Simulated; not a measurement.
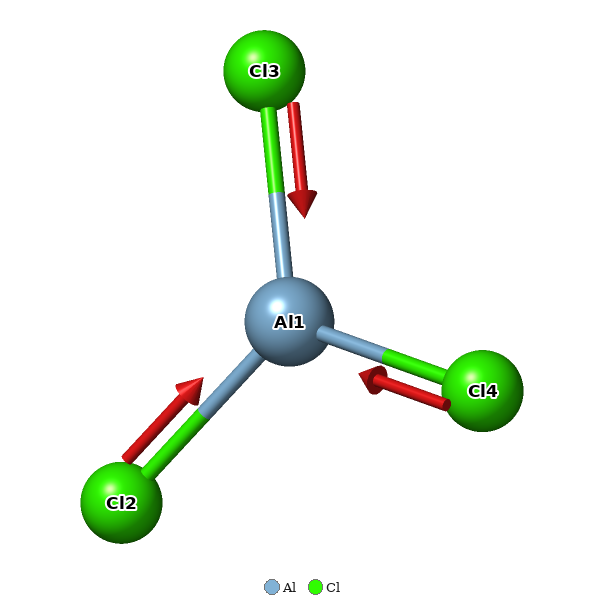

The arrows show one normal mode. Harmonic vibrations computed with RKS PBE0-D4/def2-TZVP at a stationary point of the same level.

> What kind of motion is it?

Mostly in-phase stretching of 3 Al–Cl bonds.

> At what wavenumber does it lie?

386 cm⁻¹; it is mode 4 of 6 counted from the lowest.

Timing: the PBE0-D4/def2-TZVP vibrational analysis behind this (4 atoms in its input) took 33 s of wall time on 8 threads of Intel Xeon at 2.5 GHz. The host was shared, so the time is rough. The program was a development build.
